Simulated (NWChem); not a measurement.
# SiHClO: single-point calculation

The run: single-point calculation of SiHClO. Method and program: HF/STO-3G, RHF (NWChem 7.3.0).

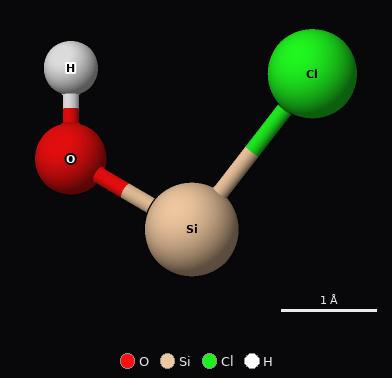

*The input geometry (ball-and-stick view, seen at a tilt).*

**Input**
```
start a
memory total 2200 mb

geometry units au noautosym nocenter noautoz
  O      6.57099348     5.06716832     8.53405987
  Si     5.00431603     4.65316712     5.89961158
  Cl     5.49904633     8.19436270     4.13296332
  H      7.39480068     6.65321546     8.87511764
end

basis "ao basis" spherical bse
  O library STO-3G
  Si library STO-3G
  Cl library STO-3G
  H library STO-3G
end

scf
  thresh 1e-08
  maxiter 80
  noprint "final vectors analysis"
end

task scf
```

Hardware: 1 thread of Intel Xeon (Granite Rapids), 16 GiB of memory available, shared host.

Command:
```bash
nwchem a.nw > a.out
```

**The program's output**
```
Northwest Computational Chemistry Package (NWChem) 7.3.0
             --------------------------------------------------------

           Job information
           ---------------

    nwchem branch   = 7.3.0
    use scalapack   = T
    input           = a.nw
    prefix          = a.
    data base       = ./a.db
    status          = startup
    nproc           =        1

           Memory information
           ------------------

    heap     =     72089594 doubles =      550.0 Mbytes
    stack    =     72089599 doubles =      550.0 Mbytes
    global   =    144179200 doubles =     1100.0 Mbytes (distinct from heap & stack)
    total    =    288358393 doubles =     2200.0 Mbytes
    verify   = yes
    hardfail = no

           Directory information
           ---------------------

  0 permanent = .
  0 scratch   = .

                                NWChem Input Module
                                -------------------

                             Geometry "geometry" -> ""
                             -------------------------

 Output coordinates in a.u. (scale by  1.000000000 to convert to a.u.)

  No.       Tag          Charge          X              Y              Z
 ---- ---------------- ---------- -------------- -------------- --------------
    1 O                    8.0000     6.57099348     5.06716832     8.53405987
    2 Si                  14.0000     5.00431603     4.65316712     5.89961158
    3 Cl                  17.0000     5.49904633     8.19436270     4.13296332
    4 H                    1.0000     7.39480068     6.65321546     8.87511764

      Atomic Mass
      -----------

      O                 15.994910
      Si                27.976930
      Cl                34.968850
      H                  1.007825

 Effective nuclear repulsion energy (a.u.)     131.4277011330

            Nuclear Dipole moment (a.u.)
            ----------------------------
        X                 Y               Z
 ---------------- ---------------- ----------------
   223.5069605500   251.6390676000   230.0025351600

            XYZ format geometry
            -------------------
     4
 geometry
 O                     3.47722025     2.68143019     4.51603032
 Si                    2.64817019     2.46235018     3.12194023
 Cl                    2.90997021     4.33627031     2.18707016
 H                     3.91316028     3.52073025     4.69651034

 ==============================================================================
                                internuclear distances
 ------------------------------------------------------------------------------
       center one      |      center two      | atomic units |       a.u.
 ------------------------------------------------------------------------------
    2 Si               |   1 O                |     3.09293  |     3.09293
    3 Cl               |   2 Si               |     3.98822  |     3.98822
    4 H                |   1 O                |     1.81948  |     1.81948
 ------------------------------------------------------------------------------
                         number of included internuclear distances:          3
 ==============================================================================

 ==============================================================================
                                 internuclear angles
 ------------------------------------------------------------------------------
        center 1       |       center 2       |       center 3       |  degrees
 ------------------------------------------------------------------------------
    2 Si               |   1 O                |   4 H                |   120.38
    1 O                |   2 Si               |   3 Cl               |   101.28
 ------------------------------------------------------------------------------
                            number of included internuclear angles:          2
 ==============================================================================

                      Basis "ao basis" -> "" (spherical)
                      -----
  [basis functions not shown]

 Summary of "ao basis" -> "" (spherical)
 ------------------------------------------------------------------------------
       Tag                 Description            Shells   Functions and Types
 ---------------- ------------------------------  ------  ---------------------
 O                           STO-3G                  3        5   2s1p
 Si                          STO-3G                  5        9   3s2p
 Cl                          STO-3G                  5        9   3s2p
 H                           STO-3G                  1        1   1s

                                 NWChem SCF Module
                                 -----------------

  ao basis        = "ao basis"
  functions       =    24
  atoms           =     4
  closed shells   =    20
  open shells     =     0
  charge          =   0.00
  wavefunction    = RHF
  input vectors   = atomic
  output vectors  = ./a.movecs
  use symmetry    = F
  symmetry adapt  = F

 Summary of "ao basis" -> "ao basis" (spherical)
 ------------------------------------------------------------------------------
       Tag                 Description            Shells   Functions and Types
 ---------------- ------------------------------  ------  ---------------------
 O                           STO-3G                  3        5   2s1p
 Si                          STO-3G                  5        9   3s2p
 Cl                          STO-3G                  5        9   3s2p
 H                           STO-3G                  1        1   1s

 Forming initial guess at       0.0s

      Superposition of Atomic Density Guess
      -------------------------------------

 Sum of atomic energies:        -814.24688791

      Non-variational initial energy
      ------------------------------

 Total energy =    -814.184365
 1-e energy   =   -1395.604019
 2-e energy   =     449.991953
 HOMO         =      -0.124097
 LUMO         =       0.216711

 Starting SCF solution at       0.0s

 ----------------------------------------------
         Quadratically convergent ROHF

 Convergence threshold     :          1.000E-08
 Maximum no. of iterations :           80
 Final Fock-matrix accuracy:          1.000E-10
 ----------------------------------------------

              iter       energy          gnorm     gmax       time
             ----- ------------------- --------- --------- --------
                 1     -814.5921874220  7.50D-01  3.86D-01      0.1
                 2     -814.6523103846  1.52D-01  7.74D-02      0.1
                 3     -814.6563963692  1.38D-02  9.39D-03      0.2
                 4     -814.6564371503  1.14D-04  5.07D-05      0.3
                 5     -814.6564371529  4.22D-09  1.86D-09      0.5

       Final RHF  results
       ------------------

         Total SCF energy =   -814.656437152931
      One-electron energy =  -1394.969887222358
      Two-electron energy =    448.885748936425
 Nuclear repulsion energy =    131.427701133002

        Time for solution =      0.4s

             Final eigenvalues
             -----------------

              1
    1 -103.5827
    2  -68.0039
    3  -20.2292
    4  -10.2820
    5   -7.7250
    6   -7.7209
    7   -7.7206
    8   -5.9976
    9   -4.0138
   10   -4.0138
   11   -4.0127
   12   -1.2825
   13   -0.9746
   14   -0.6629
   15   -0.5215
   16   -0.4258
   17   -0.4201
   18   -0.3643
   19   -0.3608
   20   -0.2845
   21    0.2063
   22    0.3659
   23    0.4894
   24    0.7071

 center of mass
 --------------
 x =   5.56427896 y =   6.31009780 z =   5.69146381

 moments of inertia (a.u.)
 ------------------
         451.400727926053          -2.278298427743         -51.939966369669
          -2.278298427743         254.116921307914         167.750803130490
         -51.939966369669         167.750803130490         254.301134226493

  Mulliken analysis of the total density
  --------------------------------------

    Atom       Charge   Shell Charges
 -----------   ------   -------------------------------------------------------
    1 O    8     8.49   2.00  1.83  4.66
    2 Si  14    13.23   2.00  2.00  5.89  1.76  1.59
    3 Cl  17    17.48   2.00  2.00  5.99  1.98  5.51
    4 H    1     0.80   0.80

       Multipole analysis of the density wrt the origin
       ------------------------------------------------

     L   x y z        total         open         nuclear
     -   - - -        -----         ----         -------
     0   0 0 0     -0.000000      0.000000     40.000000

     1   1 0 0      0.036911      0.000000    223.506961
     1   0 1 0     -0.668929      0.000000    251.639068
     1   0 0 1      0.578601      0.000000    230.002535

     2   2 0 0    -18.512904      0.000000   1264.782904
     2   1 1 0     -3.392265      0.000000   1407.612768
     2   1 0 1      2.730906      0.000000   1313.942096
     2   0 2 0    -30.860255      0.000000   1694.311195
     2   0 1 1      2.941456      0.000000   1365.061521
     2   0 0 2    -15.683302      0.000000   1439.068530

 Task  times  cpu:        0.5s     wall:        0.5s
 Total times  cpu:        0.5s     wall:        0.5s
```

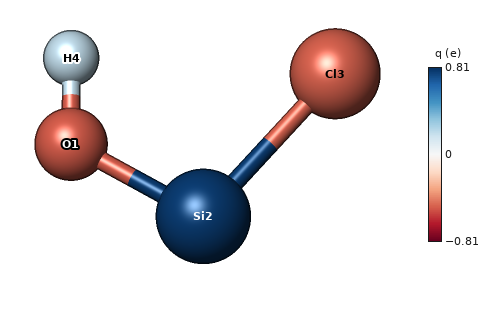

*Mulliken charges, as the colour of each atom (ball-and-stick view, seen at a tilt; atoms are numbered from 1 in the order of the input).*

By element: O −0.49, Si +0.77, Cl −0.48 and H +0.20 e.

**Summary**

| quantity | value |
| --- | --- |
| outcome | converged |
| total energy | −814.656437 hartree |
| basis functions | 24 |
| dipole moment | 2.25 D |
| wall time | 1.1 s |
| peak memory | 0.097 GiB |
